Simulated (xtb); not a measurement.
## Run report: CF2O, molecular dynamics

The run: molecular dynamics of CF2O. Method and program: GFN2-xTB (xtb 6.7.1 later snapshot).

The geometry was optimised with GFN2-xTB.

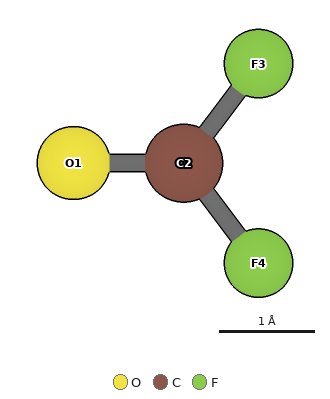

Fig. 1: The structure as given in the input (ball-and-stick view, seen on its broad side; atoms are numbered from 1 in the order of the input). Bond lengths as drawn: C–F 1.32 Å and C–O 1.16 Å.

Input (geom.xyz):
```
4

O     -1.243469    -0.157495     0.154023
C     -0.102439    -0.012994     0.012652
F      0.850705    -0.823421     0.422570
F      0.495192     0.993910    -0.589255
```

File xtb.inp:
```
$chrg 0
$spin 0
$md
   temp=200
   time=0.2
   step=1
   dump=20
   hmass=1
   shake=0
   nvt=false
$end
```

Launched with:
```bash
xtb -I xtb.inp --md -- geom.xyz > run.log
```

Log:
```
* xtb version 6.7.1
   ID    Z sym.   atoms
    1    8 O      1
    2    6 C      2
    3    9 F      3, 4

           -------------------------------------------------
          |                Calculation Setup                |
           -------------------------------------------------

          program call               : xtb -I xtb.inp --md -- geom.xyz
          coordinate file            : geom.xyz
          omp threads                :                     1

           -------------------------------------------------
          |                 G F N 2 - x T B                 |
           -------------------------------------------------

      * Hamiltonian:
        H0-scaling (s, p, d)           1.850000    2.230000    2.230000
        zeta-weighting                 0.500000
      * Dispersion:
        s8                             2.700000
        a1                             0.520000
        a2                             5.000000
        s9                             5.000000
      * Repulsion:
        kExp                           1.500000    1.000000
        rExp                           1.000000
      * Coulomb:
        alpha                          2.000000
        third order                    shell-resolved
        anisotropic                    true
        a3                             3.000000
        a5                             4.000000
        cn-shift                       1.200000
        cn-exp                         4.000000
        max-rad                        5.000000

          ...................................................
          :                      SETUP                      :
          :.................................................:
          :  # basis functions                  16          :
          :  # atomic orbitals                  16          :
          :  # shells                            8          :
          :  # electrons                        24          :
          :  max. iterations                   250          :
          :  Hamiltonian                  GFN2-xTB          :
          :  restarted?                      false          :
          :  GBSA solvation                  false          :
          :  PC potential                    false          :
          :  electronic temp.          300.0000000     K    :
          :  accuracy                    1.0000000          :
          :  -> integral cutoff          0.2500000E+02      :
          :  -> integral neglect         0.1000000E-07      :
          :  -> SCF convergence          0.1000000E-05 Eh   :
          :  -> wf. convergence          0.1000000E-03 e    :
          :  Broyden damping             0.4000000          :
          :  net charge                          0          :
          :  unpaired electrons                  0          :
          ...................................................

 iter      E             dE          RMSdq      gap      omega  full diag
   1    -15.7088382 -0.157088E+02  0.644E+00    7.33       0.0  T
   2    -15.7462484 -0.374102E-01  0.314E+00    6.06       1.0  T
   3    -15.7484858 -0.223739E-02  0.185E+00    6.48       1.0  T
   4    -15.7495155 -0.102974E-02  0.860E-02    6.30       1.0  T
   5    -15.7495311 -0.155881E-04  0.290E-02    6.32       1.7  T
   6    -15.7495308  0.285903E-06  0.163E-02    6.32       3.1  T
   7    -15.7495314 -0.555050E-06  0.137E-03    6.32      36.4  T
   8    -15.7495314 -0.125389E-08  0.511E-04    6.32      97.8  T
   9    -15.7495314 -0.466706E-09  0.634E-05    6.32     788.3  T

   *** convergence criteria satisfied after 9 iterations ***

         #    Occupation            Energy/Eh            Energy/eV
      -------------------------------------------------------------
         1        2.0000           -0.9235129             -25.1301
       ...           ...                  ...                  ...
         6        2.0000           -0.6725488             -18.3010
         7        2.0000           -0.6404195             -17.4267
         8        2.0000           -0.5861091             -15.9488
         9        2.0000           -0.5796114             -15.7720
        10        2.0000           -0.5750485             -15.6479
        11        2.0000           -0.5692037             -15.4888
        12        2.0000           -0.5418841             -14.7454 (HOMO)
        13                         -0.3097021              -8.4274 (LUMO)
        14                          0.0612841               1.6676
        15                          0.1474829               4.0132
        16                          0.7232793              19.6814
      -------------------------------------------------------------
                  HL-Gap            0.2321820 Eh            6.3180 eV
             Fermi-level           -0.4257931 Eh          -11.5864 eV

 SCC (total)                   0 d,  0 h,  0 min,  0.002 sec
 SCC setup                      ...        0 min,  0.000 sec (  3.052%)
 Dispersion                     ...        0 min,  0.000 sec (  1.126%)
 classical contributions        ...        0 min,  0.000 sec (  0.274%)
 integral evaluation            ...        0 min,  0.000 sec ( 12.725%)
 iterations                     ...        0 min,  0.001 sec ( 58.249%)
 molecular gradient             ...        0 min,  0.000 sec ( 18.916%)
 printout                       ...        0 min,  0.000 sec (  5.017%)

         :::::::::::::::::::::::::::::::::::::::::::::::::::::
         ::                     SUMMARY                     ::
         :::::::::::::::::::::::::::::::::::::::::::::::::::::
         :: total energy             -15.669161065769 Eh    ::
         :: gradient norm              0.000047963663 Eh/a0 ::
         :: HOMO-LUMO gap              6.317993032546 eV    ::
         ::.................................................::
         :: SCC energy               -15.749531348952 Eh    ::
         :: -> isotropic ES            0.043677781031 Eh    ::
         :: -> anisotropic ES          0.004601012415 Eh    ::
         :: -> anisotropic XC         -0.011210074580 Eh    ::
         :: -> dispersion             -0.001064863689 Eh    ::
         :: repulsion energy           0.080370283184 Eh    ::
         :: add. restraining           0.000000000000 Eh    ::
         :: total charge               0.000000000000 e     ::
         :::::::::::::::::::::::::::::::::::::::::::::::::::::

           -------------------------------------------------
          |                Property Printout                |
           -------------------------------------------------

    * Orbital Energies and Occupations

         #    Occupation            Energy/Eh            Energy/eV
      -------------------------------------------------------------
         1        2.0000           -0.9235129             -25.1301
         2        2.0000           -0.9121462             -24.8208
         3        2.0000           -0.8221754             -22.3725
         4        2.0000           -0.6982085             -18.9992
         5        2.0000           -0.6814819             -18.5441
         6        2.0000           -0.6725488             -18.3010
         7        2.0000           -0.6404195             -17.4267
         8        2.0000           -0.5861091             -15.9488
         9        2.0000           -0.5796114             -15.7720
        10        2.0000           -0.5750485             -15.6479
        11        2.0000           -0.5692037             -15.4888
        12        2.0000           -0.5418841             -14.7454 (HOMO)
        13                         -0.3097021              -8.4274 (LUMO)
        14                          0.0612841               1.6676
        15                          0.1474829               4.0132
        16                          0.7232793              19.6814
      -------------------------------------------------------------
                  HL-Gap            0.2321820 Eh            6.3180 eV
             Fermi-level           -0.4257931 Eh          -11.5864 eV

     #   Z          covCN         q      C6AA      α(0)
     1   8          0.857    -0.262    19.112     5.861
     2   6          2.424     0.556    18.300     6.976
     3   9          0.791    -0.147    10.702     3.864
     4   9          0.791    -0.147    10.702     3.864

 Mol. C6AA /au·bohr⁶  :        227.817472
 Mol. C8AA /au·bohr⁸  :       4792.893867
 Mol. α(0) /au        :         20.566060

Wiberg/Mayer (AO) data.
largest (>0.10) Wiberg bond orders for each atom

 ---------------------------------------------------------------------------
     #   Z sym  total        # sym  WBO       # sym  WBO       # sym  WBO
 ---------------------------------------------------------------------------
     1   8      2.193 --     2      1.887     4      0.153     3      0.153
     2   6      3.896 --     1      1.887     3      1.004     4      1.004
     3   9      1.217 --     2      1.004     1      0.153
     4   9      1.217 --     2      1.004     1      0.153
 ---------------------------------------------------------------------------

Topologies differ in total number of bonds
Writing topology from bond orders to xtbtopo.mol

molecular dipole:
                 x           y           z       tot (Debye)
 q only:        0.134       0.017      -0.017
   full:        0.225       0.028      -0.028       0.580
molecular quadrupole (traceless):
                xx          xy          yy          xz          yz          zz
 q only:       -1.338      -0.107       0.219       0.212       0.769       1.118
  q+dip:       -2.245      -0.081       0.075       0.329       1.771       2.170
   full:       -2.779      -0.131       0.183       0.415       2.044       2.596

           -------------------------------------------------
          | TOTAL ENERGY              -15.669161065769 Eh   |
          | GRADIENT NORM               0.000047963663 Eh/α |
          | HOMO-LUMO GAP               6.317993032546 eV   |
           -------------------------------------------------
           -------------------------------------------------
          |               Molecular Dynamics                |
           -------------------------------------------------
 trajectories on xtb.trj or xtb.trj.<n>

 MD time /ps        :    0.20
 dt /fs             :    1.00
 SCC accuracy       :    2.00
 temperature /K     :  200.00
 max steps          :   200
 block length (av.) :  5000
 dumpstep(trj) /fs  :   20.00    20
 dumpstep(coords)/fs: 1000.00  1000
 H atoms mass (amu) :     1
 # deg. of freedom  :    12
 SHAKE off
         time (ps)    <Epot>      Ekin   <T>   T     Etot       error
      0    0.00      0.00000   0.0076    0.    0.   -15.66156    0.0000
 average properties
 Epot               :  -15.587983614253197
 Epot (accurate SCC):  -15.665877800355961
 Ekin               :   3.1508158260417141E-003
 Etot               :  -15.584832798427156
 T                  :   165.82498057025219
 normal exit of md()

------------------------------------------------------------------------
------------------------------------------------------------------------
 total:
 *  cpu-time:     0 d,  0 h,  0 min,  0.186 sec
 * ratio c/w:     1.000 speedup
 SCF:
 *  cpu-time:     0 d,  0 h,  0 min,  0.002 sec
 * ratio c/w:     0.999 speedup
 MD:
 *  cpu-time:     0 d,  0 h,  0 min,  0.177 sec
 * ratio c/w:     1.000 speedup
```

Standard error:
```
normal termination of xtb
```

Trajectory as extended XYZ (Å, eV, eV/Å), 10 frames, from step=0 to step=9:
```
4
Properties=species:S:1:pos:R:3 step=0 time_fs=0.0 energy=-426.37959
O    -1.2435   -0.1575    0.1540
C    -0.1024   -0.0130    0.0126
F     0.8507   -0.8234    0.4226
F     0.4952    0.9939   -0.5893
4
Properties=species:S:1:pos:R:3 step=1 time_fs=20.0 energy=-426.26237
O    -1.2635   -0.1906    0.1604
C    -0.1070    0.0430    0.0041
F     0.8504   -0.8235    0.4150
F     0.5147    0.9876   -0.5904
4
Properties=species:S:1:pos:R:3 step=2 time_fs=40.0 energy=-426.28415
O    -1.2481   -0.1293    0.1463
C    -0.0845   -0.0743    0.0014
F     0.8577   -0.8213    0.4240
F     0.4802    1.0081   -0.5859
4
Properties=species:S:1:pos:R:3 step=3 time_fs=60.0 energy=-426.32052
O    -1.2319   -0.1635    0.1397
C    -0.1171    0.0078    0.0398
F     0.8534   -0.8356    0.4175
F     0.4915    0.9992   -0.5982
4
Properties=species:S:1:pos:R:3 step=4 time_fs=80.0 energy=-426.27362
O    -1.2425   -0.1783    0.1681
C    -0.1397    0.0195   -0.0310
F     0.8553   -0.8222    0.4225
F     0.5128    0.9909   -0.5823
4
Properties=species:S:1:pos:R:3 step=5 time_fs=100.0 energy=-426.25237
O    -1.2449   -0.1345    0.1356
C    -0.0856   -0.0697    0.0425
F     0.8523   -0.8140    0.4105
F     0.4836    1.0022   -0.5894
4
Properties=species:S:1:pos:R:3 step=6 time_fs=120.0 energy=-426.33059
O    -1.2540   -0.1672    0.1475
C    -0.1054    0.0198    0.0170
F     0.8629   -0.8484    0.4228
F     0.4932    1.0075   -0.5956
4
Properties=species:S:1:pos:R:3 step=7 time_fs=140.0 energy=-426.32140
O    -1.2439   -0.1763    0.1729
C    -0.1092    0.0013   -0.0402
F     0.8420   -0.8140    0.4191
F     0.5080    0.9924   -0.5772
4
Properties=species:S:1:pos:R:3 step=8 time_fs=160.0 energy=-426.23907
O    -1.2628   -0.1423    0.1288
C    -0.0957   -0.0548    0.0741
F     0.8640   -0.8191    0.4071
F     0.4934    1.0044   -0.6002
4
Properties=species:S:1:pos:R:3 step=9 time_fs=180.0 energy=-426.30383
O    -1.2248   -0.1597    0.1558
C    -0.1159    0.0071   -0.0256
F     0.8533   -0.8375    0.4294
F     0.4849    0.9983   -0.5823
```

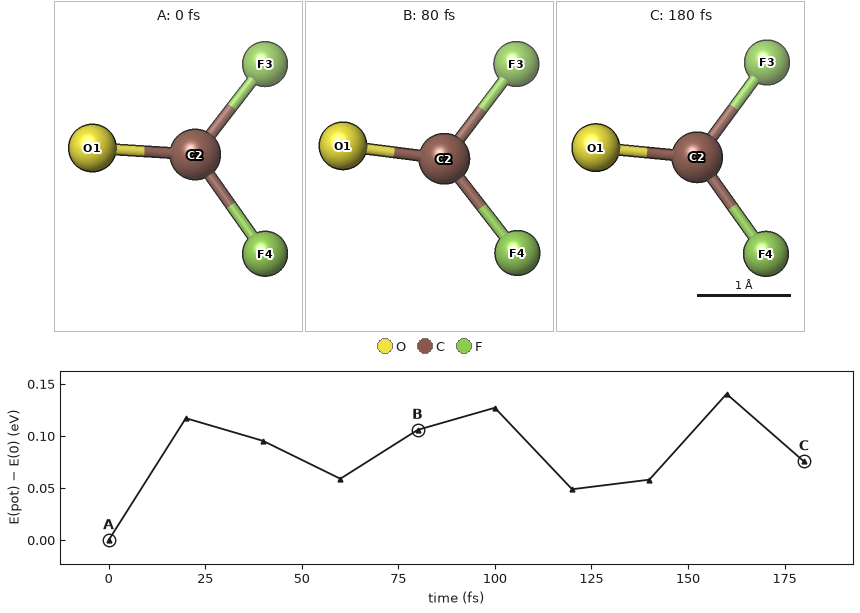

Fig. 2: Frames of the molecular dynamics (ball-and-stick, seen at a tilt) above the curves, on which the letters mark them. The trajectory kept here has 10 frames over 180 fs. The potential energy ends 0.076 eV above its first value. After an unweighted best fit of the last frame on the first, the root-mean-square displacement is 0.03 Å.

Key numbers:

- outcome: finished
- trajectory: 10 frames kept, 180 fs
- electrons treated: 24
- potential energy (first step): −15.669161 hartree
- dispersion energy (first step): −0.001065 hartree
- basis functions (first step): 16
- hardware: 1 thread of Arm Neoverse V1, 24 GiB of memory available, shared host
- peak memory: 0.073 GiB

Notes:

Settings chosen away from the usual ones: method = gfn2-xtb; task = md; geo = {"prev": "A"}; x = {"md_temperature": 200, "md_time": 0.2, "time_step": 1, "md_dump": 20, "hydrogen_mass": 1, "shake": 0, "nvt": "false"}. So short a trajectory is not equilibrated.
